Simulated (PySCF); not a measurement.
## Run report: C$_{10}$H$_{10}$F$_{4}$N$_{2}$Zr, geometry relaxation (part 1 of 2)

- system: C$_{10}$H$_{10}$F$_{4}$N$_{2}$Zr (trans-Zr(py)2F4)
- method: PBE0-D3(BJ)/def2-SVP geometry optimisation, gas phase (PySCF 2.14.0)

It belongs to a series of runs on one base structure; here: trans, py.

Figures and captions count atoms from 1; PySCF's output counts them from 0.

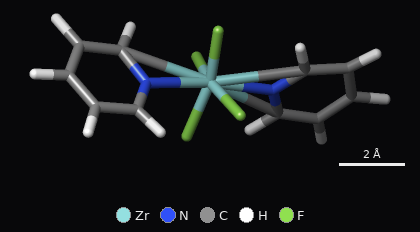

**Figure 1.** The starting structure (stick view, seen at a tilt). Sticks mark near contacts. Bond lengths as drawn: C–C 1.33 to 1.47 Å, C–H 1.04 to 1.17 Å, C–N 1.27 to 1.34 Å, C–Zr 3.00 to 3.05 Å, F–Zr 1.85 to 2.04 Å and N–Zr 2.16 to 2.22 Å.

### Input
```
{"job": {"xc": "PBE0", "basis": "def2-SVP", "d3": "d3bj", "grid": 1, "maxiter": 40, "shake": 0.03, "kind": "geom"}, "charge": 0, "multiplicity": 1}
Zr     0.071410    -0.077830     0.012560
N     -0.027750    -0.024900     2.169070
C      0.900230     0.590600     2.817440
C      1.084150     0.634530     4.221200
C     -0.048400    -0.018070     4.895830
C     -1.061260    -0.615980     4.209090
C     -0.967800    -0.619290     2.829160
H      1.777590     1.087800     2.223150
H      1.778050     1.144660     4.813790
H     -0.059390    -0.000280     6.037680
H     -1.886220    -1.134790     4.754410
H     -1.736540    -1.090040     2.231690
N     -0.053950     0.044900    -2.204310
C     -0.634960     0.992690    -2.817970
C     -0.628570     0.981970    -4.226440
C      0.015990     0.039500    -4.905150
C      0.662440    -0.977960    -4.227080
C      0.611320    -0.947330    -2.815380
H     -1.070140     1.725280    -2.223340
H     -1.196220     1.832950    -4.732810
H     -0.036630    -0.007350    -6.036660
H      1.180270    -1.876850    -4.763670
H      1.145190    -1.687180    -2.284300
F      1.869650     0.257410    -0.261940
F     -1.810910    -0.285340    -0.274650
F     -0.273880     1.911140     0.271460
F      0.243770    -1.925880     0.307570
```

The first line tells a small driver script what to run in PySCF; the rest is the geometry in Å.

Launched with:
```bash
OMP_NUM_THREADS=2 python <driver script> task.json out
```

### Output
```
step   0  E = -941.70229372  max force = 0.118050
step   1  E = -941.75681492  max force = 0.041008
step   2  E = -941.75544626  max force = 0.045034
step   3  E = -941.77229326  max force = 0.011319
step   4  E = -941.77238109  max force = 0.013710
step   5  E = -941.77382817  max force = 0.008977
step   6  E = -941.77446849  max force = 0.004497
step   7  E = -941.77477353  max force = 0.003778
step   8  E = -941.77491717  max force = 0.001785
step   9  E = -941.77494540  max force = 0.001778
step  10  E = -941.77495857  max force = 0.001626
step  11  E = -941.77498392  max force = 0.000675
step  12  E = -941.77498919  max force = 0.000521
step  13  E = -941.77500104  max force = 0.000330
optimisation converged
```

### Trajectory as extended XYZ (Å, eV, eV/Å), 14 frames, from step=0 to step=13
```
27
Properties=species:S:1:pos:R:3:forces:R:3 step=0 energy=-25625.02463
Zr    0.0714   -0.0778    0.0126   -2.4707   2.7144  -0.2835
N    -0.0278   -0.0249    2.1691   -0.1102  -0.0144   0.4781
C     0.9002    0.5906    2.8174    6.0704   2.9834   1.5756
C     1.0841    0.6345    4.2212   -5.6289  -2.7048  -1.0936
C    -0.0484   -0.0181    4.8958    3.0090   1.7938   1.9580
C    -1.0613   -0.6160    4.2091   -0.7957  -0.8901   0.2513
C    -0.9678   -0.6193    2.8292   -2.5040  -1.1892   0.6904
H     1.7776    1.0878    2.2231   -1.8567  -0.8331   0.5778
H     1.7780    1.1447    4.8138    1.5872   0.8851   0.4403
H    -0.0594   -0.0003    6.0377   -0.0381  -0.0843  -1.4375
H    -1.8862   -1.1348    4.7544    0.5305   0.4397  -0.6038
H    -1.7365   -1.0900    2.2317   -0.3335  -0.3004  -0.2706
N    -0.0539    0.0449   -2.2043    2.3533  -2.9342   1.5416
C    -0.6350    0.9927   -2.8180   -0.2618   0.2343  -3.5808
C    -0.6286    0.9820   -4.2264   -2.6217   4.2934   1.1046
C     0.0160    0.0395   -4.9051    0.7420  -2.1159  -3.3747
C     0.6624   -0.9780   -4.2271    1.1006  -2.2425   0.8393
C     0.6113   -0.9473   -2.8154   -0.5233   1.0635  -3.2027
H    -1.0701    1.7253   -2.2233   -1.1351   1.7130   1.0727
H    -1.1962    1.8330   -4.7328    0.8182  -1.1829   0.4487
H    -0.0366   -0.0073   -6.0367    0.1670   0.2381   1.2396
H     1.1803   -1.8768   -4.7637   -0.8821   1.8239   0.9573
H     1.1452   -1.6872   -2.2843    0.4280  -0.8897   1.2450
F     1.8697    0.2574   -0.2619    3.3137   0.4409  -0.5856
F    -1.8109   -0.2853   -0.2747   -1.5491  -0.2652  -0.1356
F    -0.2739    1.9111    0.2715    0.2062  -0.7828  -0.1354
F     0.2438   -1.9259    0.3076    0.3850  -2.1938   0.2836
27
Properties=species:S:1:pos:R:3:forces:R:3 step=1 energy=-25626.50823
Zr    0.0627   -0.0793    0.0082   -1.3389   1.4333  -0.1450
N    -0.0769   -0.0587    2.2418   -0.4381  -0.2650  -0.2913
C     0.9025    0.5827    2.8397    2.1087   0.5914   1.0063
C     1.0250    0.5909    4.2261   -1.6958  -0.2511   1.0437
C    -0.0022   -0.0063    5.0114    1.1766   0.6765  -0.6677
C    -1.0340   -0.6161    4.3235   -0.7602  -0.8493   0.4040
C    -1.0358   -0.6658    2.9304   -0.0952   0.2941   0.6947
H     1.7260    1.0513    2.2341   -0.9711  -0.3537   0.2024
H     1.7715    1.1353    4.7767    0.7932   0.2593  -0.1697
H     0.0401    0.0365    6.1210   -0.0849  -0.0847  -0.6748
H    -1.8314   -1.1177    4.8886    0.0338   0.1259  -0.2359
H    -1.8348   -1.1517    2.3681    0.0377  -0.0505  -0.1012
N    -0.0555    0.0610   -2.2507    0.9686  -0.8422   0.2647
C    -0.6342    1.0135   -2.9430   -0.4175   0.5023  -0.9704
C    -0.6397    1.0422   -4.3492   -0.4481   0.9779   0.9922
C     0.0444    0.0419   -4.9880    0.0984  -1.0050  -1.1373
C     0.6761   -0.9592   -4.2429    0.3729  -0.9804  -0.0649
C     0.6153   -0.9291   -2.8500   -0.1721   0.6037  -1.7051
H    -1.0996    1.7852   -2.3506   -0.3738   0.4255   0.2417
H    -1.1783    1.8626   -4.8670    0.3790  -0.5249   0.1849
H     0.0333   -0.0364   -6.0925    0.1394   0.1470   0.4598
H     1.1838   -1.8249   -4.7350   -0.2909   0.7950   0.2714
H     1.1478   -1.6707   -2.2696   -0.0472  -0.2386   0.5058
F     1.9385    0.2621   -0.3160    0.6651  -0.0350  -0.0816
F    -1.8649   -0.2909   -0.2651   -0.1216  -0.1464   0.0640
F    -0.2790    1.8829    0.2763    0.2585  -0.7420  -0.0859
F     0.2467   -1.9871    0.2942    0.2235  -0.4630  -0.0049
27
Properties=species:S:1:pos:R:3:forces:R:3 step=2 energy=-25626.47098
Zr    0.0659   -0.0668    0.0020   -0.2600  -0.5761  -0.2229
N    -0.0586   -0.0351    2.3440   -0.0234  -0.0877   0.6317
C     0.9345    0.6124    2.9700   -0.3855  -0.5832  -0.0285
C     1.0211    0.6382    4.3458   -0.1362   0.3863  -0.5353
C    -0.0097    0.0015    4.9961   -0.7512  -0.5270   2.3157
C    -1.1005   -0.6816    4.4459    1.9114   1.1458  -1.6072
C    -1.0278   -0.6422    3.0549   -0.7942  -0.5540  -0.7737
H     1.6795    1.0614    2.3509    0.6350   0.4924  -0.6731
H     1.8105    1.1991    4.8745   -0.3013  -0.3863  -0.1843
H     0.0356    0.0340    6.0686    0.0132   0.0115   0.9083
H    -1.8875   -1.1859    4.9982   -0.0131   0.0308   0.0992
H    -1.7961   -1.1312    2.4457    0.0405   0.0285  -0.0834
N    -0.0494    0.0578   -2.3328    0.1388   0.0527   0.3878
C    -0.6677    1.0597   -2.9773    0.7582  -1.1966  -0.5498
C    -0.6025    1.0122   -4.3674   -0.3492   0.5217  -0.5624
C     0.0374    0.0046   -5.1064    0.0129  -0.0426   1.4958
C     0.6730   -1.0063   -4.3768   -0.9638   1.2076  -0.0267
C     0.5927   -0.9146   -2.9999    0.2778  -0.2361   0.8964
H    -1.1739    1.8547   -2.3938    0.2771  -0.4749  -0.2651
H    -1.0896    1.8113   -4.8921   -0.3331   0.5418  -0.5165
H     0.0432   -0.0020   -6.1870   -0.0668   0.1507  -0.3938
H     1.1597   -1.8268   -4.8500    0.5607  -0.7371  -0.3663
H     1.0990   -1.6580   -2.3618   -0.2069   0.1194  -0.1657
F     1.9937    0.2501   -0.3640   -0.5722  -0.1664   0.1793
F    -1.8805   -0.2954   -0.2319    0.3926  -0.0231   0.0460
F    -0.2383    1.8197    0.3109    0.0501   0.4691   0.0318
F     0.2837   -2.0165    0.2540    0.0886   0.4328  -0.0371
27
Properties=species:S:1:pos:R:3:forces:R:3 step=3 energy=-25626.92941
Zr    0.0611   -0.0809   -0.0001   -0.3048  -0.1400  -0.1560
N    -0.0611   -0.0414    2.3382    0.1774   0.0069   0.3011
C     0.9131    0.5974    2.9963    0.1129  -0.2237   0.0324
C     0.9972    0.6365    4.3853   -0.0410   0.3876  -0.2241
C    -0.0061    0.0155    5.1127   -0.2110  -0.2015  -0.1656
C    -1.0305   -0.6361    4.4233   -0.0827  -0.0754   0.0438
C    -1.0294   -0.6465    3.0328    0.1255   0.0297   0.0408
H     1.6729    1.0546    2.3717    0.2431   0.2437  -0.1481
H     1.7976    1.2029    4.8742   -0.0360  -0.1885  -0.1060
H     0.0107    0.0352    6.2002   -0.0515  -0.0302   0.1698
H    -1.8309   -1.1465    4.9555   -0.0877  -0.0226   0.0840
H    -1.8045   -1.1439    2.4420   -0.0107  -0.0018   0.0710
N    -0.0404    0.0385   -2.3443    0.2153  -0.0404  -0.1384
C    -0.6440    1.0184   -3.0230   -0.0538   0.0721   0.1295
C    -0.6274    1.0545   -4.4120    0.1447  -0.2988   0.0915
C     0.0234    0.0269   -5.0971    0.0454  -0.0179   0.0154
C     0.6625   -0.9938   -4.3904   -0.5684   0.5820   0.1408
C     0.5998   -0.9317   -3.0060    0.2811  -0.2714   0.2905
H    -1.1427    1.7919   -2.4245    0.0675  -0.1233  -0.0681
H    -1.1206    1.8669   -4.9370   -0.0793   0.1205  -0.1230
H     0.0375    0.0197   -6.1847   -0.0101   0.0377  -0.2003
H     1.1546   -1.8182   -4.8914    0.2060  -0.1661  -0.1026
H     1.1011   -1.6800   -2.3791   -0.0986  -0.0083  -0.0885
F     1.9742    0.2299   -0.3294   -0.1334  -0.1035   0.0424
F    -1.8668   -0.3131   -0.2500    0.0133  -0.0692   0.0233
F    -0.2370    1.8125    0.3038    0.0334   0.3972   0.0309
F     0.2832   -2.0150    0.2533    0.1033   0.1052   0.0134
27
Properties=species:S:1:pos:R:3:forces:R:3 step=4 energy=-25626.93181
Zr    0.0757   -0.0792    0.0062   -0.5620   0.5306   0.0310
N    -0.0377   -0.0384    2.3540    0.0789  -0.0394  -0.0989
C     0.9394    0.6051    2.9947    0.1750  -0.0675   0.2755
C     0.9769    0.6344    4.3845   -0.1514   0.1424   0.2369
C    -0.0362    0.0062    5.1208    0.2125   0.1036  -0.0693
C    -1.0564   -0.6500    4.4371    0.2152   0.1149  -0.0147
C    -1.0040   -0.6439    3.0494   -0.3098  -0.1656  -0.3097
H     1.7210    1.0807    2.3792   -0.2610  -0.0930   0.1645
H     1.7738    1.1822    4.8850    0.1061  -0.0261   0.0682
H    -0.0277    0.0285    6.2175    0.0434   0.0317  -0.1561
H    -1.8717   -1.1564    4.9602    0.0553   0.0359  -0.0660
H    -1.7728   -1.1382    2.4503   -0.0300  -0.0299  -0.0214
N    -0.0246    0.0266   -2.3438    0.2397  -0.1160   0.1371
C    -0.6291    0.9961   -3.0295   -0.1946   0.2322   0.0842
C    -0.6396    1.0478   -4.4204   -0.1169   0.1917  -0.0787
C     0.0029    0.0408   -5.1327    0.0186  -0.0357   0.3603
C     0.6313   -0.9595   -4.3925    0.3142  -0.7050  -0.4509
C     0.6093   -0.9450   -3.0024   -0.0791   0.2196  -0.4530
H    -1.1215    1.7602   -2.4259   -0.0498   0.0882   0.0237
H    -1.1495    1.8707   -4.9328    0.0508  -0.0888   0.1158
H     0.0132    0.0352   -6.2293    0.0229  -0.0318   0.1742
H     1.1349   -1.7897   -4.9038   -0.0182   0.1617   0.0937
H     1.1135   -1.7093   -2.4053   -0.0364  -0.0461  -0.0121
F     1.9802    0.2179   -0.3192    0.0713  -0.0662  -0.0040
F    -1.8496   -0.3217   -0.2397   -0.0124  -0.0688   0.0123
F    -0.2162    1.8540    0.2735    0.1214  -0.2853  -0.0245
F     0.3117   -2.0006    0.2856    0.0962   0.0126  -0.0183
27
Properties=species:S:1:pos:R:3:forces:R:3 step=5 energy=-25626.97118
Zr    0.0772   -0.0825    0.0018   -0.4616   0.4131   0.0100
N    -0.0378   -0.0374    2.3467    0.1157  -0.0256  -0.0707
C     0.9358    0.6064    2.9964    0.1307  -0.0887   0.1287
C     0.9780    0.6434    4.3850   -0.1273   0.1460   0.1018
C    -0.0362    0.0147    5.1094    0.0901   0.0290  -0.0105
C    -1.0521   -0.6420    4.4196    0.0454   0.0101   0.0254
C    -1.0104   -0.6462    3.0312   -0.0852  -0.0218  -0.1283
H     1.7150    1.0800    2.3833   -0.1632  -0.0351   0.0777
H     1.7746    1.1926    4.8870    0.0732  -0.0460   0.0301
H    -0.0336    0.0363    6.2041    0.0144   0.0139  -0.0823
H    -1.8660   -1.1469    4.9439    0.0248   0.0165  -0.0239
H    -1.7791   -1.1427    2.4327    0.0006  -0.0095  -0.0100
N    -0.0192    0.0173   -2.3440    0.2349  -0.1300   0.1652
C    -0.6318    0.9999   -3.0061   -0.0555   0.0148  -0.0214
C    -0.6427    1.0520   -4.3957   -0.0525   0.0897  -0.0349
C     0.0005    0.0426   -5.1071    0.0025  -0.0065   0.0325
C     0.6390   -0.9748   -4.4010    0.0413  -0.2687  -0.1575
C     0.6126   -0.9527   -3.0118   -0.0293   0.1376  -0.2398
H    -1.1214    1.7602   -2.3933   -0.0133   0.0317   0.0208
H    -1.1516    1.8742   -4.9062    0.0352  -0.0618   0.0452
H     0.0038    0.0485   -6.2016    0.0081  -0.0075   0.0731
H     1.1386   -1.7987   -4.9214   -0.0029   0.1311   0.0624
H     1.1164   -1.7182   -2.4154   -0.0445  -0.0306   0.0186
F     1.9833    0.2123   -0.3243    0.0447  -0.0636   0.0066
F    -1.8486   -0.3267   -0.2441   -0.0129  -0.0613   0.0152
F    -0.2123    1.8466    0.2693    0.0984  -0.1864  -0.0270
F     0.3153   -2.0038    0.2822    0.0884   0.0097  -0.0072
27
Properties=species:S:1:pos:R:3:forces:R:3 step=6 energy=-25626.98861
Zr    0.0835   -0.0835    0.0010   -0.2313   0.1069  -0.0496
N    -0.0186   -0.0282    2.3471    0.1098  -0.0254   0.1359
C     0.9404    0.6120    3.0246    0.1054  -0.0182  -0.0549
C     0.9710    0.6590    4.4130   -0.0786   0.0655  -0.0847
C    -0.0489    0.0230    5.1133   -0.0478  -0.0522   0.0319
C    -1.0507   -0.6371    4.4047   -0.0254  -0.0035   0.0053
C    -0.9998   -0.6413    3.0159   -0.0164  -0.0047  -0.0162
H     1.7163    1.0894    2.4228    0.0452   0.0639  -0.0371
H     1.7689    1.2023    4.9228   -0.0010  -0.0528  -0.0062
H    -0.0643    0.0395    6.2048   -0.0093   0.0008   0.0361
H    -1.8686   -1.1446    4.9177   -0.0071  -0.0093   0.0114
H    -1.7596   -1.1399    2.4074   -0.0009  -0.0035   0.0119
N    -0.0063   -0.0001   -2.3461    0.1285  -0.0498  -0.0022
C    -0.6266    0.9889   -2.9953   -0.0494   0.0418   0.0437
C    -0.6515    1.0534   -4.3834    0.0339  -0.0650  -0.0301
C    -0.0165    0.0483   -5.1120   -0.0081   0.0447   0.1099
C     0.6276   -0.9787   -4.4254   -0.0924   0.0073  -0.0107
C     0.6127   -0.9626   -3.0358    0.0403  -0.0227  -0.0596
H    -1.1097    1.7452   -2.3697    0.0103  -0.0003  -0.0184
H    -1.1619    1.8776   -4.8819   -0.0229   0.0293  -0.0011
H    -0.0219    0.0685   -6.2039   -0.0020  -0.0074  -0.0181
H     1.1230   -1.7914   -4.9551    0.0726  -0.0298  -0.0232
H     1.1136   -1.7372   -2.4472   -0.0260  -0.0140  -0.0177
F     1.9939    0.1967   -0.3252   -0.0080  -0.0483   0.0108
F    -1.8431   -0.3372   -0.2393   -0.0068  -0.0472   0.0191
F    -0.1919    1.8348    0.2573    0.0324   0.0988   0.0031
F     0.3364   -2.0026    0.2883    0.0549  -0.0047   0.0109
```

Timing: the PBE0-D3(BJ)/def2-SVP geometry optimisation behind this (27 atoms in its input) took 6.5 min on 2 threads of AMD EPYC 9R45, with a peak memory of 3 GiB. The host was shared with other jobs.
